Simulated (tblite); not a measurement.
```xyz
20
charge 0, multiplicity 1
Si    1.1080    1.1921   -1.2996
N     1.0216    0.0652    0.0193
Si    2.4241   -0.5192    0.8527
C    -0.2499   -0.4112    0.5095
C    -1.2646    0.6895    0.9045
Si   -2.6244   -0.1383   -0.1416
C    -1.0916   -1.2028   -0.5223
H     1.5668    2.4995   -0.8134
H    -0.2176    1.3388   -1.9012
H     2.0501    0.6704   -2.2925
H     2.4493   -1.9849    0.7774
H     2.3584   -0.1151    2.2628
H     3.5858    0.0637    0.1930
H    -0.0551   -1.0485    1.3774
H    -1.4158    0.7646    1.9794
H    -0.9465    1.6681    0.5526
H    -3.1887    0.6437   -1.2418
H    -3.6869   -0.8050    0.6143
H    -1.1380   -2.2683   -0.3064
H    -0.6902   -1.0917   -1.5271
```

Describe the molecule in this file.

It has 20 atoms: 3 carbon, 13 hydrogen, 1 nitrogen and 3 silicon (C₃H₁₃NSi₃). SMILES: `[SiH3]N([SiH3])C1C[SiH2]C1`. Independent rings (smallest set): 1 of 4 members. Among its groups: Si–H bond, Si–N bond. Coordination, clear cases only: 2 Si tetrahedral; 1 N trigonal planar; 1 C tetrahedral.

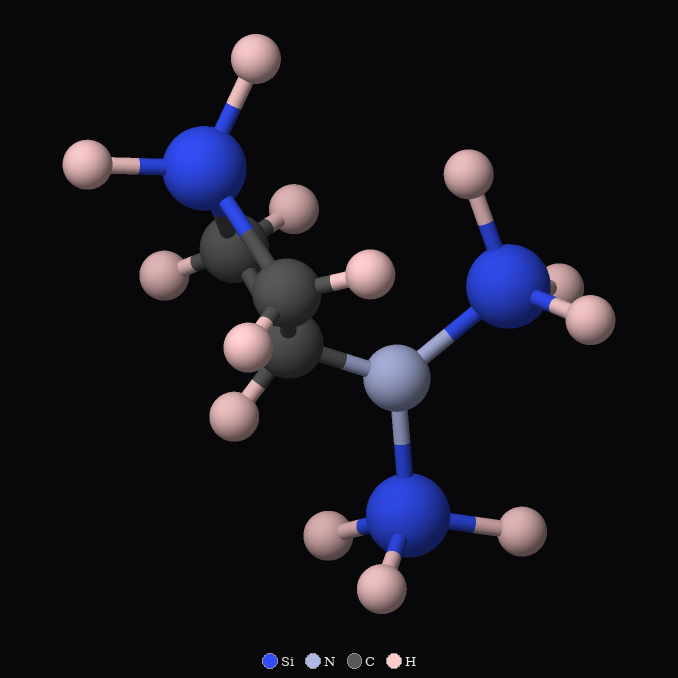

(Drawn from a calculation with tblite.)

The GFN2-xTB harmonic vibrations run behind this (20 atoms in its input) took 1.6 s of wall time on one thread of Arm Neoverse N1, with a peak memory of 0.18 GiB. The host was shared with other jobs, which can slow a run.
